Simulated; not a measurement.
## The perfect (5,0) SiC nanotube

Wanted: the relaxed geometry and the bands of the (5,0) SiC nanotube.

Method: DFT PBE, plane waves, PAW; relaxation of a wire's period, in the first sound run; inputs show where later runs differ.

### Step 1. The structure

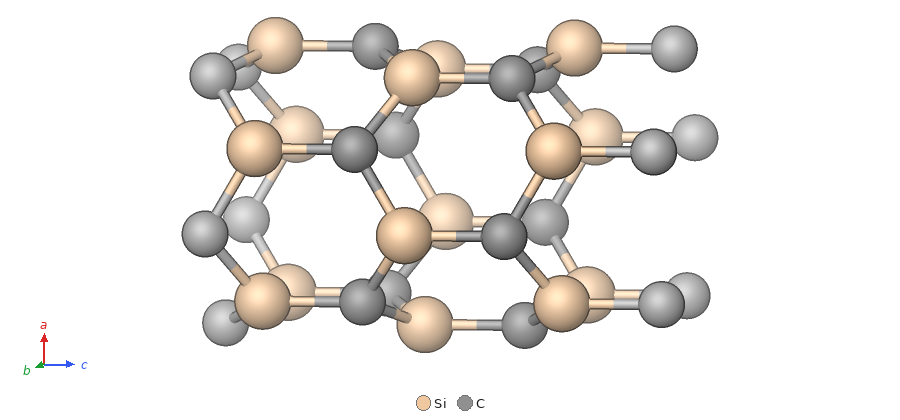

The cell as given, from the side, with the c axis across the page (silicon light orange, carbon grey). Some periodic images of atoms are drawn too.

The cell holds 20 atoms: 10 Si and 10 C. Its edges and angles: a = 11.734 Å, b = 11.493 Å, c = 5.370 Å, α = 90.0°, β = 90.0°, γ = 90.0°. Vacuum lies along a and b. The structure's axis is c.

### Step 2. The relaxed wire

Band widths follow the bond lengths, so the wire is relaxed first. The atoms and the third cell vector are free; the box across stays fixed as vacuum. A Fermi-Dirac smearing is set since the result may be a metal. The pressure printed is a third of the stress's trace over the whole box, vacuum included; only the stress along the axis is relaxed.

input.yaml reads:

```yaml
crystal:
  lattice:
    - [11.734, 0.0, 0.0]
    - [0.0, 11.493, 0.0]
    - [0.0, 0.0, 5.37]
  atoms:
    - { symbol: Si, position: [0.329912448, 0.626174671, 0.0] }
    - { symbol: Si, position: [0.329912448, 0.373815514, 0.0] }
    - { symbol: Si, position: [0.564990843, 0.70415794, 0.0] }
    - { symbol: Si, position: [0.564990843, 0.295832246, 0.0] }
    - { symbol: Si, position: [0.710277281, 0.499995093, 0.0] }
    - { symbol: C, position: [0.329912448, 0.626174671, 0.333333333] }
    - { symbol: C, position: [0.329912448, 0.373815514, 0.333333333] }
    - { symbol: C, position: [0.564990843, 0.70415794, 0.333333333] }
    - { symbol: C, position: [0.564990843, 0.295832246, 0.333333333] }
    - { symbol: C, position: [0.710277281, 0.499995093, 0.333333333] }
    - { symbol: Si, position: [0.289756264, 0.499995093, 0.5] }
    - { symbol: Si, position: [0.435042702, 0.70415794, 0.5] }
    - { symbol: Si, position: [0.435042702, 0.295832246, 0.5] }
    - { symbol: Si, position: [0.670121097, 0.626174671, 0.5] }
    - { symbol: Si, position: [0.670121097, 0.373815514, 0.5] }
    - { symbol: C, position: [0.289756264, 0.499995093, 0.833333333] }
    - { symbol: C, position: [0.435042702, 0.70415794, 0.833333333] }
    - { symbol: C, position: [0.435042702, 0.295832246, 0.833333333] }
    - { symbol: C, position: [0.670121097, 0.626174671, 0.833333333] }
    - { symbol: C, position: [0.670121097, 0.373815514, 0.833333333] }
kpoints:
  mp_grid: { grid: [1, 1, 15] }
scf:
  occupations: { method: fermi_dirac, width: 0.05 }
hamiltonian:
  xc: pbe
relax:
  cell: { fix: [a, b, alpha, beta, gamma] }
  max_steps: 45
  f_tol: 0.03
```

On the command line:

```bash
> dft run input.yaml --threads 4 --pin off --max-ram 16384MiB --backend cpu --events-out ev --progress --plain --runs-dir out
```

Numbers of over 12 decimals in the logs are rounded to 6 here.

Log:

```text
Engine: dft, aarch64-unknown-linux-gnu
Pseudopotentials: kind: paw
Pseudopotential: Si, paw, valence charge 4, recommended cutoff 420 eV (normal), Si.paw
Pseudopotential: C, paw, valence charge 4, recommended cutoff 420 eV (normal), C.paw
Functional definition: PBE
  parameter kappa = 0.804
  parameter beta = 0.066725
  exchange = pbe_x(kappa = kappa, mu = beta*pi^2/3)
  correlation = pbe_c(beta = beta)
Crystal: 20 atoms, lattice volume = 724.192 Å³
Basis set: ecut = 420 eV, 14137 PW (Γ), exchange–correlation on 160×160×72 points (8 copies of the dense FFT grid, shifted against one another)
Bands: 60, of which v1, the nominal top of the filled ones, is band 40 counted from 1 (39 counted from 0)
Symmetry: 4 space group operations
Space group: Pmc21 (ITA 26), of the structure as read, at distance tolerance 9.0e-5 Å
k-points: 8 of 15 (time reversal used)
Non-local potential: Si, projectors of the file, l = 0: 2, l = 1: 2, l = 2: 2
Non-local potential: C, projectors of the file, l = 0: 2, l = 1: 2, l = 2: 1
PAW form: soft (Blöchl's): semilocal exchange-correlation on the pseudo side does not see the compensation charge
PAW one-centre angular grid: Si, 110 points (default); XC on 64 Gauss nodes
PAW one-centre angular grid: C, 110 points (default); XC on 64 Gauss nodes
Initial density: superposition of atomic densities (neutral atoms: chi_scale 0, normalization atom), corrected by the library's trained network
Initial wavefunctions: pseudopotential atomic-orbital guess
Functional: x = pbe(κ = 0.804, μ = 0.219515), c = pbe(β = 0.066725)
SCF iter   1: F=—  HF=-8855.175444 eV  |F-HF|=—  |Δ(HF+E_count)|=         —  Δρ=3.28e-3  dr2=6.82e-2  ethr=1.77e-3  ⟨swp⟩=10.1  Hψ=3055  notcnv=0  defer=50
preconditioner: auto → LDOS  [metal: Δε(μ)=0.067 eV  Ē_g=9.726 eV  σ=0.050 eV  W_gap=0.32  n_scr=78 (ndim 8)  ℏωp=12.3 eV  f_vac=0.526  D(μ)=5.18/eV (n_scr^D=12)  β→1.0]
SCF iter   2: F=—  HF=-8855.186329 eV  |F-HF|=—  |Δ(HF+E_count)|=   1.09e-2  Δρ=1.16e-3  dr2=1.14e-2  ethr=8.52e-5  ⟨swp⟩=2.2  Hψ=924  notcnv=0  defer=103
SCF iter   3: F=—  HF=-8855.185041 eV  |F-HF|=—  |Δ(HF+E_count)|=   1.29e-3  Δρ=3.40e-4  dr2=9.97e-4  ethr=1.42e-5  ⟨swp⟩=2.0  Hψ=716  notcnv=0  defer=103
SCF iter   4: F=—  HF=-8855.185046 eV  |F-HF|=—  |Δ(HF+E_count)|=   4.86e-6  Δρ=5.82e-5  dr2=3.77e-5  ethr=1.25e-6  ⟨swp⟩=2.0  Hψ=682  notcnv=0  defer=103
SCF iter   5: F=—  HF=-8855.185641 eV  |F-HF|=—  |Δ(HF+E_count)|=   5.95e-4  Δρ=1.84e-5  dr2=3.12e-6  ethr=4.72e-8  ⟨swp⟩=2.0  Hψ=684  notcnv=0  defer=103
SCF iter   6: F=—  HF=-8855.185642 eV  |F-HF|=—  |Δ(HF+E_count)|=   6.59e-7  Δρ=3.73e-6  dr2=1.74e-7  ethr=3.90e-9  ⟨swp⟩=2.0  Hψ=675  notcnv=0  defer=103
SCF iter   7: F=-8855.185642 eV  HF=-8855.185642 eV  |F-HF|=8.04e-10  |Δ(HF+E_count)|=   8.06e-8  Δρ=1.16e-6  dr2=1.36e-8  ethr=1.25e-10  ⟨swp⟩=5.0  Hψ=1680  notcnv=0
SCF 1 converged in 7 iterations: F = -8855.185642 eV  dr2 = 1.36e-8
  greatest PAW one-centre occupation: 0.657 electrons in one spin orbital (limit 2), on the C atom at site 15 (counted from 0), in its partial waves of l = 0
relax step   1: F+E_penalty+E_count = -8855.18564209 eV  Δ(F+E_penalty+E_count) = +0.000e0 eV  max|allowed force component| = 1.434e0 eV/Å  Δτ_max = 0.0000 Å  P = +2.181 GPa  Ω = 724.192 Å³  fix = [a, b, alpha, beta, gamma]  reactions: a +3.180, b +3.184 GPa  (7 SCF iters, dr2 threshold 1.00e-7 eV, accepted)
Crystal: 20 atoms, lattice volume = 718.071 Å³
Basis set: ecut = 420 eV, 14037 PW (Γ), exchange–correlation on 160×160×72 points (8 copies of the dense FFT grid, shifted against one another)
Initial density: handed on by an earlier stage of this run
Initial wavefunctions: those handed on with the density
iter 1 solved again at ethr=2.40e-3 eV; its pass at ethr=3.10e-3 eV (dr2=1.92e0 eV) is discarded
SCF iter   1: F=—  HF=-8856.782578 eV  |F-HF|=—  |Δ(HF+E_count)|=         —  Δρ=1.17e-2  dr2=1.92e0  ethr=2.40e-3  ⟨swp⟩=3.2  Hψ=2179  notcnv=0
preconditioner: auto → Resta (q_TF=auto, 1.893 Å⁻¹)  ε∞=2.6  [insulator: Δε(μ)=0.275 eV  Ē_g=9.737 eV  σ=0.050 eV  W_gap=0.86  n_scr=78 (ndim 8)  ℏωp=12.4 eV  f_vac=0.513  D(μ)=0.99/eV (n_scr^D=0)  ε∞_Penn≈2.6  vacuum switching on, ρ_ref=6.9e-3 e/Å³]
SCF iter   2: F=—  HF=-8856.261499 eV  |F-HF|=—  |Δ(HF+E_count)|=   5.21e-1  Δρ=3.59e-3  dr2=6.07e-2  ethr=2.40e-3  ⟨swp⟩=3.6  Hψ=968  notcnv=0  defer=14
preconditioner: auto → LDOS  [insulator: Δε(μ)=0.162 eV  Ē_g=9.796 eV  σ=0.050 eV  W_gap=0.62  n_scr=78 (ndim 8)  ℏωp=12.4 eV  f_vac=0.516  D(μ)=2.36/eV (n_scr^D=8)  ε∞_Penn≈2.6  β→1.0]
SCF iter   3: F=—  HF=-8856.246743 eV  |F-HF|=—  |Δ(HF+E_count)|=   1.48e-2  Δρ=8.48e-4  dr2=4.70e-3  ethr=7.59e-5  ⟨swp⟩=3.8  Hψ=1014  notcnv=0  defer=43
SCF iter   4: F=—  HF=-8856.246723 eV  |F-HF|=—  |Δ(HF+E_count)|=   2.03e-5  Δρ=3.25e-4  dr2=9.02e-4  ethr=5.88e-6  ⟨swp⟩=2.0  Hψ=811  notcnv=0  defer=53
SCF iter   5: F=—  HF=-8856.247160 eV  |F-HF|=—  |Δ(HF+E_count)|=   4.37e-4  Δρ=8.52e-5  dr2=5.92e-5  ethr=1.13e-6  ⟨swp⟩=2.5  Hψ=674  notcnv=0  defer=53
SCF iter   6: F=—  HF=-8856.247169 eV  |F-HF|=—  |Δ(HF+E_count)|=   8.78e-6  Δρ=1.87e-5  dr2=2.70e-6  ethr=7.40e-8  ⟨swp⟩=2.5  Hψ=752  notcnv=0  defer=53
SCF iter   7: F=-8856.247170 eV  HF=-8856.247170 eV  |F-HF|=5.89e-10  |Δ(HF+E_count)|=   1.87e-6  Δρ=2.89e-6  dr2=8.13e-8  ethr=2.50e-9  ⟨swp⟩=5.0  Hψ=1668  notcnv=0
SCF 2 converged in 7 iterations: F = -8856.247170 eV  dr2 = 8.13e-8
  greatest PAW one-centre occupation: 0.652 electrons in one spin orbital (limit 2), on the C atom at site 15 (counted from 0), in its partial waves of l = 0
relax step   2: F+E_penalty+E_count = -8856.24717040 eV  Δ(F+E_penalty+E_count) = -1.062e0 eV  max|allowed force component| = 4.577e-1 eV/Å  Δτ_max = 0.1158 Å  P = +0.555 GPa  Ω = 718.071 Å³  energy of the carried Pulay correction = +2.905e-3 eV  fix = [a, b, alpha, beta, gamma]  reactions: a +0.994, b +0.987 GPa  (7 SCF iters, dr2 threshold 2.00e-6 eV, accepted)
Crystal: 20 atoms, lattice volume = 713.781 Å³
Basis set: ecut = 420 eV, 13961 PW (Γ), exchange–correlation on 160×160×72 points (8 copies of the dense FFT grid, shifted against one another)
iter 1 solved again at ethr=5.30e-4 eV; its pass at ethr=3.10e-3 eV (dr2=4.24e-1 eV) is discarded
SCF iter   1: F=—  HF=-8856.479839 eV  |F-HF|=—  |Δ(HF+E_count)|=         —  Δρ=5.35e-3  dr2=4.30e-1  ethr=5.30e-4  ⟨swp⟩=4.8  Hψ=2236  notcnv=0  defer=1
preconditioner: auto → Resta (q_TF=auto, 1.894 Å⁻¹)  ε∞=2.6  [insulator: Δε(μ)=0.284 eV  Ē_g=9.792 eV  σ=0.050 eV  W_gap=0.87  n_scr=78 (ndim 8)  ℏωp=12.4 eV  f_vac=0.515  D(μ)=0.90/eV (n_scr^D=0)  ε∞_Penn≈2.6  vacuum switching on, ρ_ref=7.0e-3 e/Å³]
[...]
SCF iter   6: F=-8856.364157 eV  HF=-8856.364157 eV  |F-HF|=1.92e-7  |Δ(HF+E_count)|=   2.49e-6  Δρ=5.31e-6  dr2=1.80e-7  ethr=2.50e-9  ⟨swp⟩=5.0  Hψ=1754  notcnv=0
SCF 3 converged in 6 iterations: F = -8856.364157 eV  dr2 = 1.80e-7
  greatest PAW one-centre occupation: 0.653 electrons in one spin orbital (limit 2), on the C atom at site 15 (counted from 0), in its partial waves of l = 0
relax step   3: F+E_penalty+E_count = -8856.36415724 eV  Δ(F+E_penalty+E_count) = -1.170e-1 eV  max|allowed force component| = 8.532e-2 eV/Å  Δτ_max = 0.0549 Å  P = +0.071 GPa  Ω = 713.781 Å³  energy of the carried Pulay correction = +4.956e-3 eV  fix = [a, b, alpha, beta, gamma]  reactions: a +0.083, b +0.099 GPa  (6 SCF iters, dr2 threshold 2.00e-6 eV, accepted)
[...]
relax step   4: F+E_penalty+E_count = -8856.36878359 eV  Δ(F+E_penalty+E_count) = -4.626e-3 eV  max|allowed force component| = 3.054e-2 eV/Å  Δτ_max = 0.0126 Å  P = -0.026 GPa  Ω = 714.139 Å³  energy of the carried Pulay correction = +4.785e-3 eV  fix = [a, b, alpha, beta, gamma]  reactions: a -0.026, b -0.029 GPa  (5 SCF iters, dr2 threshold 4.55e-7 eV, accepted)
[...]
relax step   5: F+E_penalty+E_count = -8856.36794969 eV  Δ(F+E_penalty+E_count) = +8.339e-4 eV  max|allowed force component| = 4.829e-2 eV/Å  Δτ_max = 0.0033 Å  P = -0.036 GPa  Ω = 714.934 Å³  energy of the carried Pulay correction = +4.404e-3 eV  fix = [a, b, alpha, beta, gamma]  (5 SCF iters, dr2 threshold 5.83e-8 eV, rejected (line search))
[...]
relax step   6: F+E_penalty+E_count = -8856.36896013 eV  Δ(F+E_penalty+E_count) = -1.765e-4 eV  max|allowed force component| = 2.165e-3 eV/Å  Δτ_max = 0.0022 Å  P = -0.004 GPa  Ω = 714.250 Å³  energy of the carried Pulay correction = +4.731e-3 eV  fix = [a, b, alpha, beta, gamma]  reactions: a -0.014, b -0.007 GPa  (7 SCF iters, accepted)
Initial wavefunctions: pseudopotential atomic-orbital guess (no wavefunctions were taken with the density)
iter 1 solved again at ethr=8.11e-8 eV; its pass at ethr=3.10e-3 eV (dr2=6.49e-5 eV) is discarded
SCF iter   1: F=—  HF=-8856.364130 eV  |F-HF|=—  |Δ(HF+E_count)|=         —  Δρ=3.65e-5  dr2=1.36e-6  ethr=8.11e-8  ⟨swp⟩=8.5  Hψ=5334  notcnv=0  defer=1
preconditioner: auto → LDOS  [insulator: Δε(μ)=0.234 eV  Ē_g=9.808 eV  σ=0.050 eV  W_gap=0.79  n_scr=78 (ndim 8)  ℏωp=12.4 eV  f_vac=0.515  D(μ)=1.35/eV (n_scr^D=4)  ε∞_Penn≈2.6  β→1.0]
SCF iter   2: F=—  HF=-8856.364612 eV  |F-HF|=—  |Δ(HF+E_count)|=   4.81e-4  Δρ=8.27e-6  dr2=4.97e-7  ethr=1.70e-9  ⟨swp⟩=3.1  Hψ=1055  notcnv=0
SCF iter   3: F=—  HF=-8856.364611 eV  |F-HF|=—  |Δ(HF+E_count)|=   9.85e-8  Δρ=3.12e-6  dr2=8.06e-8  ethr=6.21e-10  ⟨swp⟩=2.0  Hψ=763  notcnv=0
SCF iter   4: F=—  HF=-8856.364611 eV  |F-HF|=—  |Δ(HF+E_count)|=   1.39e-8  Δρ=6.80e-7  dr2=3.57e-9  ethr=1.01e-10  ⟨swp⟩=2.5  Hψ=702  notcnv=0
SCF iter   5: F=-8856.364611 eV  HF=-8856.364611 eV  |F-HF|=1.51e-10  |Δ(HF+E_count)|=  6.29e-10  Δρ=1.20e-7  dr2=1.85e-10  ethr=1.00e-12  ⟨swp⟩=3.8  Hψ=2029  notcnv=0
SCF 7 converged in 5 iterations: F = -8856.364611 eV  dr2 = 1.85e-10
relax step   7: F+E_penalty+E_count = -8856.36461146 eV  Δ(F+E_penalty+E_count) = +4.349e-3 eV  max|allowed force component| = 2.187e-3 eV/Å  Δτ_max = 0.0000 Å  P = -0.013 GPa  Ω = 714.250 Å³  fix = [a, b, alpha, beta, gamma]  reactions: a -0.019, b -0.011 GPa  stress off target by 8.44e-3 GPa on what of the cell is left free  SCF on the basis re-selected at this cell (its energy is not comparable with the rows above)  (5 SCF iters)
basis re-selected at this cell: Δ(F+E_penalty+E_count) = +4.349e-3 eV, ΔP = -0.009 GPa vs the last step (what re-selecting the basis moved, of the pressure what is left beyond the Pulay correction that the steps carried, after the strain that the cell walked since its last selection, with what the two solves' SCF thresholds leave and, on support functions, any second-order correction that the steps lacked; it is no m [...]
SCF converged after 5 iterations
Free energy (F): -8856.364611 eV
Harris-Foulkes:  -8856.364611 eV  (|F-HF|=1.51e-10)
Internal energy: -8856.350213 eV  (E = F + TS)
E sigma→0 (E₀):  -8856.357412 eV
Entropy (-TS):   -0.014398 eV (-0.720 meV/atom)
Fermi energy:    -0.637546 eV
--- Per-component energies (eV) ---
  E_band       = -525.995246
  E_kinetic    = 1313.877130
  E_local      = -9837.658976  (includes V_loc(G=0)·N_el)
  E_nonlocal   = 524.757043
  E_hartree    = 4313.421080
  E_xc         = -1033.928875
  E_vxc        = -1063.945720  (∫ρ·V_xc dr)
  E_paw        = -6119.010983  (= ΣΔE_a)
  E_vpaw       = -89.866716  (= ΣTr[D̂ρ^β])
  E_aug_tail   = 0.000141  (compensation charges beyond the density's cutoff)
  E_ewald      = 1982.193226
  E_smearing   = -0.014398  (= −TS)
  E_closure    = 0.000000  (closes the sum)
  Σ components = -8856.364611   (vs F -8856.364611, Δ=0.00e0)
--- Forces (eV/Å), atoms counted from 1 ---
  atom   1  Si     0.00120652    -0.00118472     0.00052587
  atom   2  Si     0.00120652     0.00118472     0.00052587
  atom   3  Si    -0.00010639    -0.00076945    -0.00009802
  atom   4  Si    -0.00010639     0.00076945    -0.00009802
  atom   5  Si    -0.00218690    -0.00000000     0.00079164
  atom   6  C      0.00031444     0.00020019    -0.00052258
  atom   7  C      0.00031444    -0.00020019    -0.00052258
  atom   8  C     -0.00030141    -0.00015260     0.00012326
  atom   9  C     -0.00030141     0.00015260     0.00012326
  atom  10  C     -0.00019575     0.00000000    -0.00082972
  atom  11  Si     0.00218690    -0.00000000     0.00079164
  atom  12  Si     0.00010639    -0.00076945    -0.00009802
  atom  13  Si     0.00010639     0.00076945    -0.00009802
  atom  14  Si    -0.00120652    -0.00118472     0.00052587
  atom  15  Si    -0.00120652     0.00118472     0.00052587
  atom  16  C      0.00019575     0.00000000    -0.00082972
  atom  17  C      0.00030141    -0.00015260     0.00012326
  atom  18  C      0.00030141     0.00015260     0.00012326
  atom  19  C     -0.00031444     0.00020019    -0.00052258
  atom  20  C     -0.00031444    -0.00020019    -0.00052258
  max |Σ_I F_I| component: 3.80e-5 eV/Å
--- Stress (GPa, compression-positive) ---
       -0.018563       0.000000      -0.000000
        0.000000      -0.010808       0.000000
       -0.000000       0.000000      -0.008438
  P = ⅓ Tr σ = -0.0126 GPa (-0.126 kbar)
--- Relaxed structure (6 steps of the walk, 5 accepted, 1 SCFs on fresh bases) ---
  F+E_penalty+E_count = -8856.36461146 eV   max|allowed force component| = 2.187e-3 eV/Å   (the final SCF, on the basis selected at the relaxed cell)
  cell:  # Å, volume = 714.2502 Å³
    - [11.734, 0, 0]
    - [0, 11.493, 0]
    - [0, 0, 5.296279]
  atoms:
    - { symbol: Si, position: [0.330713, 0.625842, -0.00118425] }
    - { symbol: Si, position: [0.330713, 0.374158, -0.00118425] }
    - { symbol: Si, position: [0.564757, 0.703765, -0.00117367] }
    - { symbol: Si, position: [0.564757, 0.296235, -0.00117367] }
    - { symbol: Si, position: [0.709188, 0.5, -0.00125037] }
    - { symbol: C, position: [0.318823, 0.634562, 0.334549] }
    - { symbol: C, position: [0.318823, 0.365438, 0.334549] }
    - { symbol: C, position: [0.569333, 0.718068, 0.334475] }
    - { symbol: C, position: [0.569333, 0.281932, 0.334475] }
    - { symbol: C, position: [0.723667, 0.5, 0.334584] }
    - { symbol: Si, position: [0.290846, 0.5, 0.498750] }
    - { symbol: Si, position: [0.435276, 0.703765, 0.498826] }
    - { symbol: Si, position: [0.435276, 0.296235, 0.498826] }
    - { symbol: Si, position: [0.669320, 0.625842, 0.498816] }
    - { symbol: Si, position: [0.669320, 0.374158, 0.498816] }
    - { symbol: C, position: [0.276366, 0.5, 0.834584] }
    - { symbol: C, position: [0.430701, 0.718068, 0.834475] }
    - { symbol: C, position: [0.430701, 0.281932, 0.834475] }
    - { symbol: C, position: [0.681211, 0.634562, 0.834549] }
    - { symbol: C, position: [0.681211, 0.365438, 0.834549] }
```

Run time: 57 s. Hardware: 4 threads of Arm Neoverse V1, shared host; peak memory 1.2 GiB; 3.6 min of CPU time.

Step by step:

```tsv
step	energy less that of the first step (eV)	largest force component (eV/Å)	pressure (GPa)	volume (Å³)
1	0.0000	1.4338	2.18	724.19
2	-1.0615	0.4577	0.55	718.07
3	-1.1785	0.0853	0.07	713.78
4	-1.1831	0.0305	-0.03	714.14
5	-1.1823	0.0483	-0.04	714.93
6	-1.1833	0.0022	0.00	714.25
7*	-1.1790	0.0022	-0.01	714.25
```

Relaxation steps marked * repeat the geometry before them on a plane-wave basis chosen anew for their cell, so energy and pressure can jump there. Relaxation step 5 was tried and not accepted.

The run keeps the 4 symmetry operations that it works with, so distortions that break them were not tested.

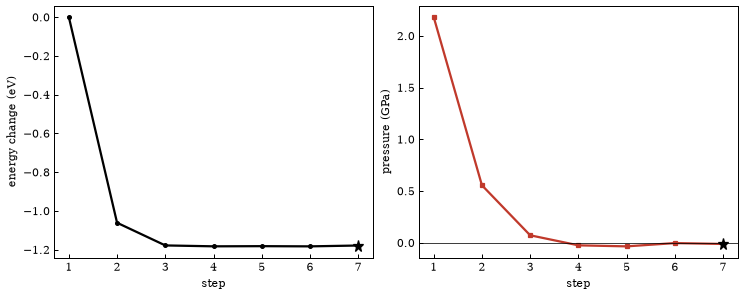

Energy and pressure along the relaxation. Stars mark steps on a basis chosen anew.

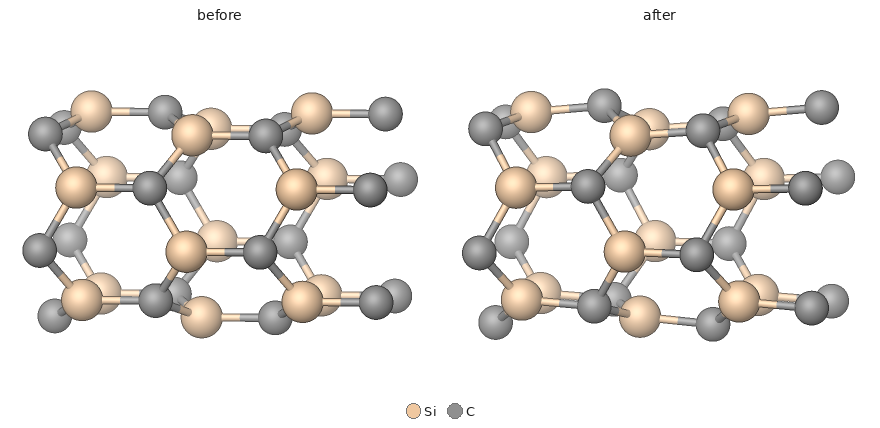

Before and after, at one scale.

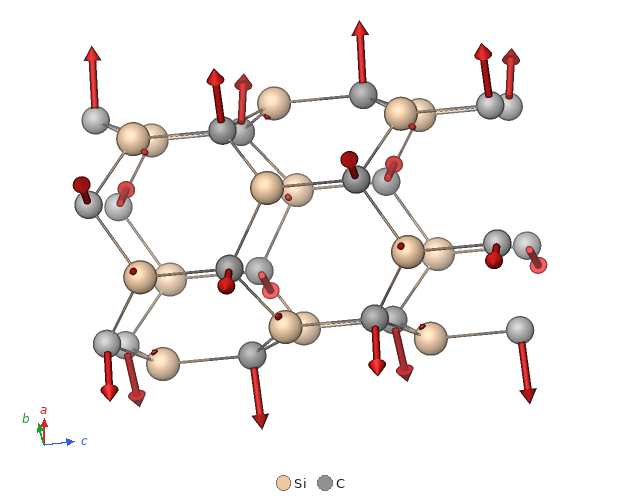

Displacements in the relaxation, exaggerated, measured against the changing cell; the longest in the cell stands for 0.17 Å. Some periodic images of atoms are drawn too.

```tsv
cell as run	before	after	change
c (Å)	5.370	5.296	-1.4 %
```

The atoms that moved most (Å, along periodic axes as changes of fractional coordinates times the final cell, across vacuum about the mean position):

```tsv
atom	dx	dy	dz	length
C18	-0.051	-0.160	0.006	0.168
C9	0.051	-0.160	0.006	0.168
C17	-0.051	0.160	0.006	0.168
C8	0.051	0.160	0.006	0.168
C19	0.130	0.096	0.006	0.162
C6	-0.130	0.096	0.006	0.162
C20	0.130	-0.096	0.006	0.162
C7	-0.130	-0.096	0.006	0.162
```

This step gave:

```
energy at zero smearing    : -8856.3574 eV
cell length along the wire : 5.296 Å
```

The cell's length comes to 5.296 Å with spin left out.

(Part 1 of 3 ends here.)

[Logs are printed without paths, hosts, clocks, repeated set-up lines and the standing remarks that a program may print on its own settings, such as how far it seeks lower states.]

[Hosts, paths, dates, database ids (printed as entryN), source tags and the programs' standing remarks are cut or masked in the printed files.]
